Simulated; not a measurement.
# SrO2: what a guessed cell relaxes into, part 2 of 3

The task: take a trial cell of SrO2 to zero force and stress.

DFT PBE, scalar-relativistic, plane waves, PAW. The steps go on from the part before.

### 4 Coarse relaxation

Input file input.yaml:

```yaml
crystal:
  lattice:
    - [4.08587646, 0.0, 0.0]
    - [-2.04293823, 3.53847281, 0.0]
    - [0.0, 0.0, 4.85088733]
  atoms:
    - { symbol: Sr, position: [0.0, 0.0, 0.5] }
    - { symbol: O, position: [0.33333333, 0.66666667, 0.83832983], spin: 1.0 }
    - { symbol: O, position: [0.66666667, 0.33333333, 0.16167017], spin: 1.0 }
basis:
  ecutwfc: 420
kpoints:
  mp_grid: { grid: [6, 6, 4] }
hamiltonian:
  xc: pbe
scf:
  occupations: { method: gaussian, width: 0.1 }
  lower_state_search: "off"
output:
  forces: true
  stress: true
  eigenvalues: true
  populations: true
magnetization:
  spin_polarized: true
relax:
  adjacent_minimum: "off"
  f_tol: 0.04
  max_steps: 70
  cell: { stress_tol: 0.4 }
```

Command:

```sh
$ dft run input.yaml --threads 1 --pin off --max-ram 2048MiB --backend cpu --events-out ev --progress --plain --runs-dir out
```

Log:

```text
Warning: RAYON_NUM_THREADS=1 ignored (pool sized by the plan → 1); use --threads N
Engine: dft, x86_64-unknown-linux-gnu
Pseudopotentials: kind: paw
Pseudopotential: Sr, paw, valence charge 10, recommended cutoff 420 eV (normal), Sr.paw
Pseudopotential: O, paw, valence charge 6, recommended cutoff 420 eV (normal), O.paw
Functional definition: PBE
  parameter kappa = 0.804
  parameter beta = 0.06672455060314922
  exchange = pbe_x(kappa = kappa, mu = beta*pi^2/3)
  correlation = pbe_c(beta = beta)
Crystal: 3 atoms, lattice volume = 70.133 Å³
Basis set: ecut = 420 eV, 1349 PW (Γ), exchange–correlation on 60×60×72 points (8 copies of the dense FFT grid, shifted against one another)
Bands: 16, of which v1, the nominal top of the filled ones, is band 11 counted from 1 (10 counted from 0)
Symmetry: 12 space group operations
Space group: P-3m1 (ITA 164), of the structure as read, at distance tolerance 4.1e-5 Å
Magnetic group: BNS 164.85 (UNI 1315), of the structure as read, at distance tolerance 4.1e-5 Å
k-points: 24 of 144
Non-local potential: Sr, projectors of the file, l = 0: 3, l = 1: 2, l = 2: 2
Non-local potential: O, projectors of the file, l = 0: 2, l = 1: 2, l = 2: 1
PAW form: soft (Blöchl's): semilocal exchange-correlation on the pseudo side does not see the compensation charge
PAW one-centre angular grid: Sr, 110 points (default); XC on 64 Gauss nodes
PAW one-centre angular grid: O, 110 points (default); XC on 64 Gauss nodes
Initial density: superposition of atomic densities (chi_scale 0.1, normalization cell, long waves kept (reshape's long-wave potential 0.03 eV rms))
Starting moments: Σ|m| = 2 μB on 2 of 3 sites
Initial wavefunctions: pseudopotential atomic-orbital guess
Functional: x = pbe(κ = 0.804, μ = 0.2195149727645171), c = pbe(β = 0.06672455060314922)
SCF iter   1: F=—  HF=-4678.027910 eV  |F-HF|=—  |Δ(HF+E_count)|=         —  Δρ=5.30e-2 (↑4.57e-2 ↓5.30e-2)  dr2=8.99e0  dr2_m=2.73e-2  M=2.000 μB ∫|m|=2.210 μB  β_m=1.00  ethr=3.10e-3  ⟨swp⟩=7.3  Hψ=5306  notcnv=0
preconditioner: auto → Kerker (q_TF=auto, 2.249 Å⁻¹)  [metal: Δε(μ)=0.027 eV  Ē_g=8.216 eV  σ=0.100 eV  W_gap=0.15  n_scr=20 (ndim 8)  ℏωp=16.6 eV  f_vac=0.000  D(μ)=3.44/eV (n_scr^D=22)]
spin=Collinear: Kerker preconditioning applied to the charge; magnetization (m = ρ↑ − ρ↓) channel mixes plain (no charge-response kernel on spin).
SCF iter   2: F=—  HF=-4676.601024 eV  |F-HF|=—  |Δ(HF+E_count)|=    1.43e0  Δρ=1.91e-2 (↑1.63e-2 ↓1.91e-2)  dr2=1.72e0  dr2_m=7.79e-3  M=2.000 μB ∫|m|=2.197 μB  β_m=1.00  ethr=3.10e-3  ⟨swp⟩=2.5  Hψ=1756  notcnv=0  defer=9
SCF iter   3: F=—  HF=-4676.286899 eV  |F-HF|=—  |Δ(HF+E_count)|=   3.14e-1  Δρ=1.00e-2 (↑1.00e-2 ↓9.90e-3)  dr2=5.76e-1  dr2_m=2.06e-3  M=2.000 μB ∫|m|=2.170 μB  β_m=0.30  ethr=3.10e-3  ⟨swp⟩=2.6  Hψ=1314  notcnv=0  defer=9
SCF iter   4: F=—  HF=-4676.093863 eV  |F-HF|=—  |Δ(HF+E_count)|=   1.93e-1  Δρ=6.59e-3 (↑6.59e-3 ↓5.99e-3)  dr2=8.17e-2  dr2_m=6.32e-4  M=2.000 μB ∫|m|=2.134 μB  β_m=0.30  ethr=2.62e-3  ⟨swp⟩=3.6  Hψ=1809  notcnv=0  defer=8
SCF iter   5: F=—  HF=-4676.100251 eV  |F-HF|=—  |Δ(HF+E_count)|=   6.39e-3  Δρ=3.59e-3 (↑3.59e-3 ↓3.31e-3)  dr2=3.02e-2  dr2_m=5.37e-4  M=2.000 μB ∫|m|=2.139 μB  β_m=1.00  ethr=3.71e-4  ⟨swp⟩=2.5  Hψ=1272  notcnv=0  defer=4
SCF iter   6: F=—  HF=-4676.113368 eV  |F-HF|=—  |Δ(HF+E_count)|=   1.31e-2  Δρ=1.97e-3 (↑1.73e-3 ↓1.97e-3)  dr2=7.80e-3  dr2_m=2.63e-4  M=2.000 μB ∫|m|=2.134 μB  β_m=0.30  ethr=1.37e-4  ⟨swp⟩=2.5  Hψ=1393  notcnv=0  defer=3
SCF iter   7: F=—  HF=-4676.115989 eV  |F-HF|=—  |Δ(HF+E_count)|=   2.62e-3  Δρ=1.28e-3 (↑7.78e-4 ↓1.28e-3)  dr2=1.57e-3  dr2_m=2.40e-4  M=2.000 μB ∫|m|=2.128 μB  β_m=0.30  ethr=3.54e-5  ⟨swp⟩=2.5  Hψ=1212  notcnv=0  defer=1
Mixer restart at iter 7: flushing history
spin-set hold released at iteration 7 (site moments contracting): the magnetisation degrees of freedom join the quasi-Newton model from the next iteration; the mixer history was flushed
SCF iter   8: F=—  HF=-4676.117153 eV  |F-HF|=—  |Δ(HF+E_count)|=   1.16e-3  Δρ=1.07e-3 (↑5.58e-4 ↓1.07e-3)  dr2=8.56e-4  dr2_m=1.94e-4  M=2.000 μB ∫|m|=2.128 μB  β_m=0.65  ethr=7.12e-6  ⟨swp⟩=1.2  Hψ=817  notcnv=0  defer=1
SCF iter   9: F=—  HF=-4676.118952 eV  |F-HF|=—  |Δ(HF+E_count)|=   1.80e-3  Δρ=5.44e-4 (↑2.36e-4 ↓5.44e-4)  dr2=2.44e-4  dr2_m=5.59e-5  M=2.000 μB ∫|m|=2.127 μB  β_m=0.74  ethr=3.89e-6  ⟨swp⟩=2.6  Hψ=1309  notcnv=0
SCF iter  10: F=—  HF=-4676.119086 eV  |F-HF|=—  |Δ(HF+E_count)|=   1.35e-4  Δρ=1.81e-4 (↑1.13e-4 ↓1.81e-4)  dr2=8.56e-5  dr2_m=6.00e-6  M=2.000 μB ∫|m|=2.127 μB  β_m=0.87  ethr=1.11e-6  ⟨swp⟩=2.1  Hψ=1146  notcnv=0
SCF iter  11: F=—  HF=-4676.119116 eV  |F-HF|=—  |Δ(HF+E_count)|=   2.97e-5  Δρ=4.34e-5 (↑3.82e-5 ↓4.34e-5)  dr2=1.44e-5  dr2_m=1.78e-7  M=2.000 μB ∫|m|=2.126 μB  β_m=0.94  ethr=3.89e-7  ⟨swp⟩=2.5  Hψ=1173  notcnv=0
SCF iter  12: F=—  HF=-4676.119120 eV  |F-HF|=—  |Δ(HF+E_count)|=   3.78e-6  Δρ=3.52e-5 (↑1.24e-5 ↓3.52e-5)  dr2=1.25e-6  dr2_m=2.19e-7  M=2.000 μB ∫|m|=2.126 μB  β_m=0.97  ethr=6.55e-8  ⟨swp⟩=2.5  Hψ=1194  notcnv=0
iter 13 did not close the SCF: its close was put off until two iterations running show no level that it waits for move by more than its bar (scf_convergence_deferred on its scf_iter line)
SCF iter  13: F=-4676.119121 eV  HF=-4676.119121 eV  |F-HF|=1.42e-7  |Δ(HF+E_count)|=   8.75e-7  Δρ=5.16e-6 (↑4.45e-6 ↓5.16e-6)  dr2=7.14e-8  dr2_m=3.01e-9  M=2.000 μB ∫|m|=2.126 μB  β_m=0.98  ethr=4.55e-10  ⟨swp⟩=5.0  Hψ=4150  notcnv=0
iter 14 did not close the SCF: its close was put off until two iterations running show no level that it waits for move by more than its bar (scf_convergence_deferred on its scf_iter line)
SCF iter  14: F=-4676.119121 eV  HF=-4676.119121 eV  |F-HF|=1.22e-8  |Δ(HF+E_count)|=   1.59e-7  Δρ=1.50e-6 (↑1.14e-6 ↓1.50e-6)  dr2=4.83e-9  dr2_m=1.09e-10  M=2.000 μB ∫|m|=2.126 μB  β_m=0.99  ethr=3.24e-10  ⟨swp⟩=2.3  Hψ=2627  notcnv=0
SCF iter  15: F=-4676.119121 eV  HF=-4676.119121 eV  |F-HF|=5.28e-10  |Δ(HF+E_count)|=   1.40e-8  Δρ=3.00e-7 (↑2.89e-7 ↓3.00e-7)  dr2=3.17e-10  dr2_m=5.43e-12  M=2.000 μB ∫|m|=2.126 μB  ethr=2.20e-11  ⟨swp⟩=1.5  Hψ=2227  notcnv=0
SCF 1 converged in 15 iterations: F = -4676.119121 eV  dr2 = 3.17e-10
relax step   1: F+E_penalty+E_count = -4676.11912095 eV  Δ(F+E_penalty+E_count) = +0.000e0 eV  max|allowed force component| = 1.002e0 eV/Å  Δτ_max = 0.0000 Å  P = -10.639 GPa  Ω = 70.133 Å³  (15 SCF iters, dr2 threshold 1.00e-7 eV, accepted)
[... from here on, the SCF cycles and remarks between the steps are left out ...]
relax step   2: F+E_penalty+E_count = -4676.77710094 eV  Δ(F+E_penalty+E_count) = -6.580e-1 eV  max|allowed force component| = 9.727e-1 eV/Å  Δτ_max = 0.1016 Å  P = -9.115 GPa  Ω = 64.457 Å³  energy of the carried Pulay correction = +1.305e-2 eV  (8 SCF iters, dr2 threshold 3.00e-7 eV, accepted)
relax step   3: F+E_penalty+E_count = -4677.34254968 eV  Δ(F+E_penalty+E_count) = -5.654e-1 eV  max|allowed force component| = 5.076e-1 eV/Å  Δτ_max = 0.1515 Å  P = -4.762 GPa  Ω = 58.429 Å³  energy of the carried Pulay correction = +2.819e-2 eV  (8 SCF iters, dr2 threshold 3.00e-7 eV, accepted)
relax step   4: F+E_penalty+E_count = -4677.52364681 eV  Δ(F+E_penalty+E_count) = -1.811e-1 eV  max|allowed force component| = 6.242e-2 eV/Å  Δτ_max = 0.0942 Å  P = -0.471 GPa  Ω = 54.300 Å³  energy of the carried Pulay correction = +3.940e-2 eV  (7 SCF iters, dr2 threshold 3.00e-7 eV, accepted)
relax step   5: F+E_penalty+E_count = -4677.59880750 eV  Δ(F+E_penalty+E_count) = -7.516e-2 eV  max|allowed force component| = 1.407e-1 eV/Å  Δτ_max = 0.0382 Å  P = -0.681 GPa  Ω = 52.155 Å³  energy of the carried Pulay correction = +4.553e-2 eV  (7 SCF iters, dr2 threshold 3.00e-7 eV, accepted)
relax step   6: F+E_penalty+E_count = -4677.65289406 eV  Δ(F+E_penalty+E_count) = -5.409e-2 eV  max|allowed force component| = 1.968e-1 eV/Å  Δτ_max = 0.0933 Å  P = +0.040 GPa  Ω = 48.773 Å³  energy of the carried Pulay correction = +5.564e-2 eV  (8 SCF iters, dr2 threshold 3.00e-7 eV, accepted)
relax step   7: F+E_penalty+E_count = -4677.69043463 eV  Δ(F+E_penalty+E_count) = -3.754e-2 eV  max|allowed force component| = 3.435e-1 eV/Å  Δτ_max = 0.1228 Å  P = +0.937 GPa  Ω = 46.137 Å³  energy of the carried Pulay correction = +6.392e-2 eV  (8 SCF iters, dr2 threshold 3.00e-7 eV, accepted)
relax step   8: F+E_penalty+E_count = -4677.75841710 eV  Δ(F+E_penalty+E_count) = -6.798e-2 eV  max|allowed force component| = 5.270e-1 eV/Å  Δτ_max = 0.1272 Å  P = +1.591 GPa  Ω = 44.474 Å³  energy of the carried Pulay correction = +6.934e-2 eV  (7 SCF iters, dr2 threshold 3.00e-7 eV, accepted)
relax step   9: F+E_penalty+E_count = -4677.89762716 eV  Δ(F+E_penalty+E_count) = -1.392e-1 eV  max|allowed force component| = 3.712e-1 eV/Å  Δτ_max = 0.1969 Å  P = +0.324 GPa  Ω = 44.221 Å³  energy of the carried Pulay correction = +7.018e-2 eV  (7 SCF iters, dr2 threshold 3.00e-7 eV, accepted)
relax step  10: F+E_penalty+E_count = -4677.93968600 eV  Δ(F+E_penalty+E_count) = -4.206e-2 eV  max|allowed force component| = 4.776e-2 eV/Å  Δτ_max = 0.1951 Å  P = +1.414 GPa  Ω = 42.649 Å³  energy of the carried Pulay correction = +7.547e-2 eV  (8 SCF iters, dr2 threshold 3.00e-7 eV, accepted)
relax step  11: F+E_penalty+E_count = -4677.93975045 eV  Δ(F+E_penalty+E_count) = -6.445e-5 eV  max|allowed force component| = 4.698e-2 eV/Å  Δτ_max = 0.0284 Å  P = -0.768 GPa  Ω = 44.057 Å³  energy of the carried Pulay correction = +7.073e-2 eV  (6 SCF iters, dr2 threshold 3.00e-7 eV, accepted)
relax step  12: F+E_penalty+E_count = -4677.94284751 eV  Δ(F+E_penalty+E_count) = -3.097e-3 eV  max|allowed force component| = 3.160e-3 eV/Å  Δτ_max = 0.0138 Å  P = -0.091 GPa  Ω = 43.662 Å³  energy of the carried Pulay correction = +7.205e-2 eV  (6 SCF iters, dr2 threshold 3.00e-7 eV, accepted)
relax step  13: F+E_penalty+E_count = -4677.93148772 eV  Δ(F+E_penalty+E_count) = +1.136e-2 eV  max|allowed force component| = 3.450e-3 eV/Å  Δτ_max = 0.0000 Å  P = -0.619 GPa  Ω = 43.662 Å³  stress off target by 6.60e-1 GPa  SCF on the basis re-selected at this cell (its energy is not comparable with the rows above)  (5 SCF iters)
relax step  14: F+E_penalty+E_count = -4677.93358284 eV  Δ(F+E_penalty+E_count) = -2.095e-3 eV  max|allowed force component| = 4.595e-3 eV/Å  Δτ_max = 0.0070 Å  P = +0.240 GPa  Ω = 43.206 Å³  energy of the carried Pulay correction = +1.565e-3 eV  (6 SCF iters, dr2 threshold 3.00e-7 eV, accepted)
relax step  15: F+E_penalty+E_count = -4677.93234552 eV  Δ(F+E_penalty+E_count) = +1.237e-3 eV  max|allowed force component| = 4.570e-3 eV/Å  Δτ_max = 0.0000 Å  P = +0.188 GPa  Ω = 43.206 Å³  stress off target by 2.92e-1 GPa  SCF on the basis re-selected at this cell (its energy is not comparable with the rows above)  (4 SCF iters)
basis re-selected at this cell: Δ(F+E_penalty+E_count) = +1.237e-3 eV, ΔP = -0.052 GPa vs the last step (what re-selecting the basis moved, of the pressure what is left beyond the Pulay correction that the steps carried, after the strain that the cell walked since its last selection, with what the two solves' SCF thresholds leave and, on support functions, any second-order correction that the steps lacked; it is no measure of the basis error at this ecutwfc). This SCF's stress stands 2.92e-1 GPa from its target on what of the cell is left free (relax.cell.stress_tol is 4.00e-1 GPa) and its largest allowed force component is 4.57e-3 eV/Å (relax.f_tol is 4.00e-2 eV/Å): within both
SCF converged after 4 iterations
Magnetization: 1.9983 μB (11.9992 up, 10.0008 down)
Absolute magnetization: 2.0599 μB (∫|ρ↑−ρ↓|, with the PAW one-centre terms)
Spin contamination: 0.0126 ħ² per cell (⟨S²⟩ above its minimum at these occupations)
Per-site moments (μB) at R_I (Å): [(0.0053675901475996836, 1.0851732534320264), (0.9584825696900352, 0.9404753426934184), (0.9584825696900351, 0.9404753426934184)]
Free energy (F): -4677.932346 eV
Harris-Foulkes:  -4677.932346 eV  (|F-HF|=4.27e-10)
Internal energy: -4677.930507 eV  (E = F + TS)
E sigma→0 (E₀):  -4677.931426 eV
Entropy (-TS):   -0.001838 eV (-0.613 meV/atom)
Fermi energy:    7.572721 eV
--- Per-component energies (eV) ---
  E_band       = -78.406335
  E_kinetic    = 588.948242
  E_local      = -1134.201036  (includes V_loc(G=0)·N_el)
  E_nonlocal   = 299.585267
  E_hartree    = 313.269638
  E_xc         = -320.008279
  E_vxc        = -349.042323  (∫ρ·V_xc dr)
  E_paw        = -3009.145123  (= ΣΔE_a)
  E_vpaw       = -110.240354  (= ΣTr[D̂ρ^β])
  E_aug_tail   = 0.004662  (compensation charges beyond the density's cutoff)
  E_ewald      = -1416.383878
  E_smearing   = -0.001838  (= −TS)
  E_closure    = 0.000000  (closes the sum)
  Σ components = -4677.932346   (vs F -4677.932346, Δ=0.00e0)
--- Forces (eV/Å), atoms counted from 1 ---
  atom   1  Sr     0.00000000     0.00000000     0.00000000
  atom   2  O      0.00000000     0.00000000    -0.00457039
  atom   3  O     -0.00000000    -0.00000000     0.00457039
  max |Σ_I F_I| component: 5.55e-17 eV/Å
--- Stress (GPa, compression-positive) ---
        0.291734       0.000000      -0.000000
        0.000000       0.291734      -0.000000
       -0.000000      -0.000000      -0.020539
  P = ⅓ Tr σ = 0.1876 GPa (1.876 kbar)
--- Band table (eV; the first three rows and the last of 48) ---
  k-point 0 ↑: bands = ["-25.7501", "-10.7446", "-8.5728", "-7.5539", "-7.5539", "-7.1853", "3.5643", "3.5643", "5.5992", "6.1392", "6.5757", "6.5757", "11.8183", "12.8438", "15.3152", "15.3152"]
  k-point 1 ↑: bands = ["-25.7040", "-10.9919", "-8.4395", "-7.4967", "-7.4967", "-7.2766", "3.7616", "3.7616", "4.4701", "6.1489", "6.2246", "6.2246", "13.3351", "14.4528", "14.4528", "14.7648"]
  k-point 2 ↑: bands = ["-25.6572", "-11.2381", "-8.2884", "-7.4383", "-7.4383", "-7.3659", "3.7017", "4.0007", "4.0007", "5.8458", "5.8458", "5.9469", "13.7033", "13.7033", "15.0603", "16.1228"]
  k-point 23 ↓: bands = ["-25.6040", "-8.3486", "-8.3486", "-8.2629", "-7.3684", "-7.3684", "5.0608", "5.3283", "5.3283", "7.2815", "7.2815", "9.3259", "15.7431", "15.7431", "16.7342", "16.7342"]
--- Relaxed structure (13 steps of the walk, 13 accepted, 2 SCFs on fresh bases) ---
  F+E_penalty+E_count = -4677.93234552 eV   max|allowed force component| = 4.570e-3 eV/Å   (the final SCF, on the basis selected at the relaxed cell)
  cell:  # Å, volume = 43.2063 Å³
    - [3.8319933567105977, 1.2721169243830246e-34, -1.8947775721631988e-16]
    - [-1.9159966783552989, 3.318603594044582, 9.473887860815994e-17]
    - [-2.249542444409485e-16, -7.853555741847715e-33, 3.397558381319305]
  atoms:
    - { symbol: Sr, position: [0.0, -1.8048266976947817e-35, 0.5] }
    - { symbol: O, position: [0.33333333333333326, 0.6666666666666665, 0.9189387943140236] }
    - { symbol: O, position: [0.6666666666666666, 0.33333333333333326, 0.08106120568597627] }
--- Löwdin populations: 3 sites ---
  site symbol       q [e]    m [muB]
     0     Sr      8.2961    -0.0102
     1      O      6.7358     1.0180
     2      O      6.7358     1.0180
  spilling = 0.010562 (of n_electrons = 22.000000)
```

Wall time 40 s (1 thread of Intel Xeon Platinum 8488C (Sapphire Rapids), shared host); peak memory 0.41 GiB.

Relaxation path:

```
step  energy from step 1 (eV/cell)  largest force component (eV/Å)  pressure (GPa)  volume (Å³)
   1                        0.0000                          1.0020          -10.64        70.13
   2                       -0.6580                          0.9727           -9.12        64.46
   3                       -1.2234                          0.5076           -4.76        58.43
   4                       -1.4045                          0.0624           -0.47        54.30
   5                       -1.4797                          0.1407           -0.68        52.16
   6                       -1.5338                          0.1968            0.04        48.77
   7                       -1.5713                          0.3435            0.94        46.14
   8                       -1.6393                          0.5270            1.59        44.47
   9                       -1.7785                          0.3713            0.32        44.22
  10                       -1.8206                          0.0478            1.41        42.65
  11                       -1.8206                          0.0470           -0.77        44.06
  12                       -1.8237                          0.0032           -0.09        43.66
  13                       -1.8124                          0.0034           -0.62        43.66
  14                       -1.8145                          0.0046            0.24        43.21
  15                       -1.8132                          0.0046            0.19        43.21
```

Step 1 is the start. Steps 13, 15 each repeat the geometry before them on a plane-wave basis chosen anew, so the energy can jump there without any move.

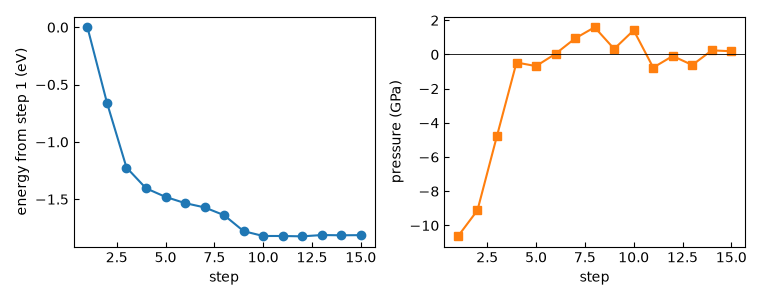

Energy and pressure along the relaxation.

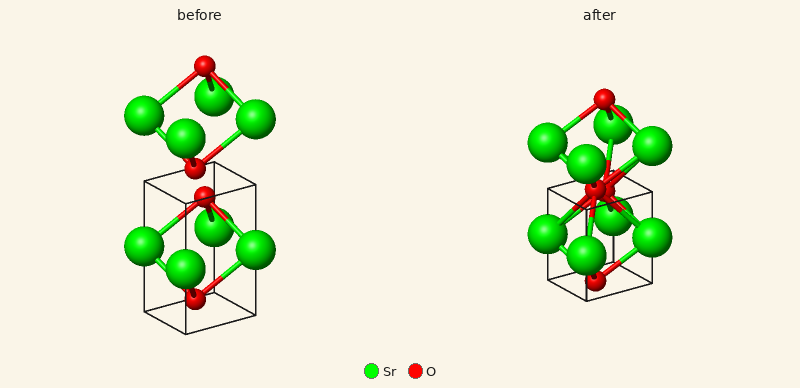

Before and after, at one scale.

|  | before | after | change |
| --- | --- | --- | --- |
| a (Å) | 4.086 | 3.832 | -6.2 % |
| b (Å) | 4.086 | 3.832 | -6.2 % |
| c (Å) | 4.851 | 3.398 | -30.0 % |
| volume (Å³/atom) | 23.38 | 14.40 | -38.4 % |
| shortest distance (Å) | 2.833 | 2.280 | -19.5 % |
| space group (0.01 Å) | P-3m1 | P-3m1 | same |

Forces and stress were held to the start's 12 operations: a distortion of lower symmetry was not tested.

By site:

```csv
atom,moment in the atom's sphere (μB),Löwdin electrons
Sr1,0.01,8.30
O2,0.96,6.74
O3,0.96,6.74
```

The Löwdin counts miss 0.23 of the 22 electrons, which the atomic orbitals do not span, so they are no charges.

### 5 Coarse relaxation, continued

The end of the coarse run is made exact in the group found at a tolerance of 0.06 Å and reduced to its primitive cell.

Input file input.yaml:

```yaml
crystal:
  lattice:
    - [3.8319933567, 0.0, 0.0]
    - [-1.9159966784, 3.318603594, 0.0]
    - [0.0, 0.0, 3.3975583813]
  atoms:
    - { symbol: Sr, position: [0.0, 0.0, 0.5] }
    - { symbol: O, position: [0.3333333333, 0.6666666667, 0.9189387943], spin: 1.05 }
    - { symbol: O, position: [0.6666666667, 0.3333333333, 0.0810612057], spin: 1.05 }
basis:
  ecutwfc: 420
kpoints:
  mp_grid: { grid: [6, 6, 6] }
hamiltonian:
  xc: pbe
scf:
  occupations: { method: gaussian, width: 0.1 }
  lower_state_search: "off"
output:
  forces: true
  stress: true
  eigenvalues: true
  populations: true
magnetization:
  spin_polarized: true
relax:
  adjacent_minimum: "off"
  f_tol: 0.04
  max_steps: 70
  cell: { stress_tol: 0.4 }
```

Command:

```sh
$ dft run input.yaml --threads 1 --pin off --max-ram 2048MiB --backend cpu --events-out ev --progress --plain --runs-dir out
```

Log (excerpt; [...] marks lines left out):

```text
Warning: RAYON_NUM_THREADS=1 ignored (pool sized by the plan → 1); use --threads N
[...]
[... 4 set-up lines as earlier in the session ...]
[...]
Crystal: 3 atoms, lattice volume = 43.206 Å³
[...]
    - [-1.9159966783647797, 3.318603594003268, 0.0]
    - [0.0, 0.0, 3.3975583813]
  atoms:
    - { symbol: Sr, position: [0.0, 0.0, 0.5] }
    - { symbol: O, position: [0.33333333333333337, 0.6666666666666667, 0.9189387942999999] }
    - { symbol: O, position: [0.6666666666666667, 0.33333333333333337, 0.0810612057] }
--- Löwdin populations: 3 sites ---
  site symbol       q [e]    m [muB]
     0     Sr      8.2959    -0.0103
     1      O      6.7357     1.0165
     2      O      6.7357     1.0165
  spilling = 0.010577 (of n_electrons = 22.000000)
```

Wall time 5.8 s (1 thread of Intel Xeon Platinum 8488C (Sapphire Rapids), shared host); peak memory 0.38 GiB.

Step by step:

```csv
step,energy from step 1 (eV/cell),largest force component (eV/Å),pressure (GPa),volume (Å³)
1,0.0000,0.0081,0.19,43.21
2,0.0000,0.0081,0.19,43.21
```

Step 1 is the start. Step 2 repeats the geometry before it on a plane-wave basis chosen anew for that cell, so its energy need not be comparable with the rows above.

|  | before | after | change |
| --- | --- | --- | --- |
| a (Å) | 3.832 | 3.832 | 0.0 % |
| b (Å) | 3.832 | 3.832 | 0.0 % |
| c (Å) | 3.398 | 3.398 | 0.0 % |
| volume (Å³/atom) | 14.40 | 14.40 | 0.0 % |
| shortest distance (Å) | 2.280 | 2.280 | 0.0 % |
| space group (0.01 Å) | P-3m1 | P-3m1 | same |

The run keeps the 12 symmetry operations of the start, so it could not have lowered the symmetry.

Per atom:

```csv
atom,moment in the atom's sphere (μB),Löwdin electrons
Sr1,0.01,8.30
O2,0.96,6.74
O3,0.96,6.74
```

The Löwdin counts miss 0.23 of the 22 electrons, which the atomic orbitals do not span, so they are no charges.

(Part 2 of 3 ends here.)
